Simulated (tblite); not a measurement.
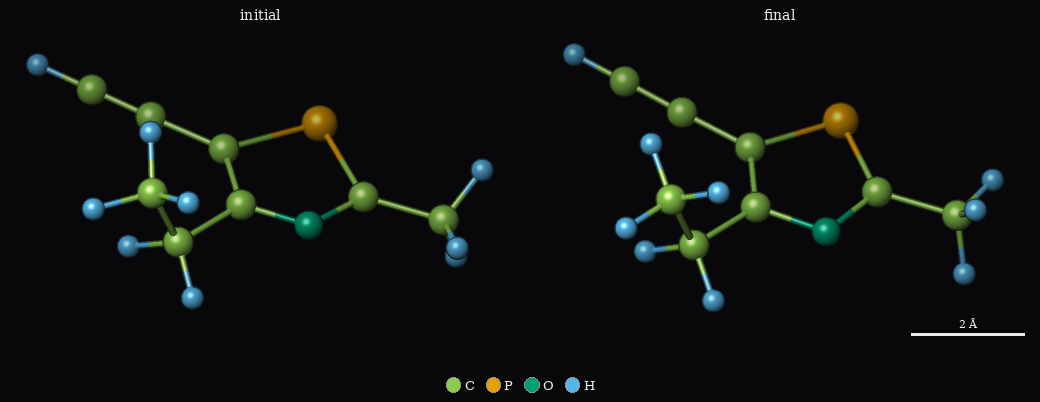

The structure of C8H9OP before (left) and after (right) a relaxation, at one scale.

Style: ball-and-stick. Shown from a free direction.

Theory: tblite 0.8.0, GFN2-xTB geometry optimisation, gas phase. 

**Describe what moved and what it gained.**

After 96 geometry steps the energy has fallen by 33.1 kcal/mol. An H atom moves most after the best rigid fit: 0.68 Å. By element the largest moves are H 0.68 Å, C 0.27 Å, O 0.13 Å, P 0.13 Å. Some distances before and after: C–P 1.888 → 1.716 Å, C–P 1.906 → 1.787 Å, C–O 1.256 → 1.346 Å, C–H 1.143 → 1.092 Å. Among the angles between lasting bonds that change: C–O–C 124.9° → 112.3°, P–C–O 104.4° → 115.4°, C–C–O 126.0° → 116.4°. Groups turn about C–C by about 40°, C–C by about 20°. The run took 0.63 s on 1 thread of Arm Neoverse V2, with other jobs on the host.
